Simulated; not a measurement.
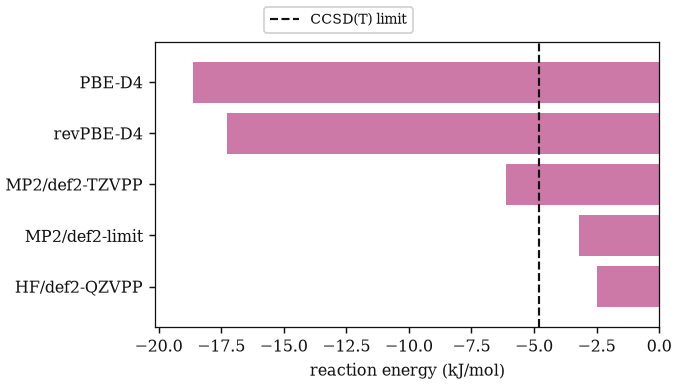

Electronic reaction energy of CH₄AlBrS ([CH3][Al]([SH])[Br]) + GaBH₃Cl (Cl[BH][GaH2]) → CH₅AlBrGa ([CH3][Al]([GaH2])[Br]) + BH₂SCl (SBCl) (SMILES in brackets) at several levels (functionals in def2-TZVPP unless a basis is named), isolated molecules at PBE0-D4 triple-zeta geometries, minima by their frequencies, no zero-point or thermal terms. The line is frozen-core CCSD(T) at the basis limit (MP2 extrapolated from triple and quadruple zeta, plus CCSD(T) less MP2 in a smaller set). The distance of MP2/def2-TZVPP to the limit includes basis error.

> What range do the values span, the line included?

From −18.6 kJ/mol (PBE-D4) to −2.5 kJ/mol (HF/def2-QZVPP).

> Give the values.

| level | kJ/mol | less CCSD(T) limit |
| --- | --- | --- |
| PBE-D4 | −18.6 | −13.8 |
| revPBE-D4 | −17.3 | −12.5 |
| MP2/def2-TZVPP | −6.1 | −1.3 |
| MP2/def2-limit | −3.2 | 1.6 |
| HF/def2-QZVPP | −2.5 | 2.3 |
| CCSD(T) limit | −4.8 | 0.0 |

Known limits of this run: no scalar relativity up to krypton; outer-core shells are correlated without core-valence functions, which makes the correlated values less sure.
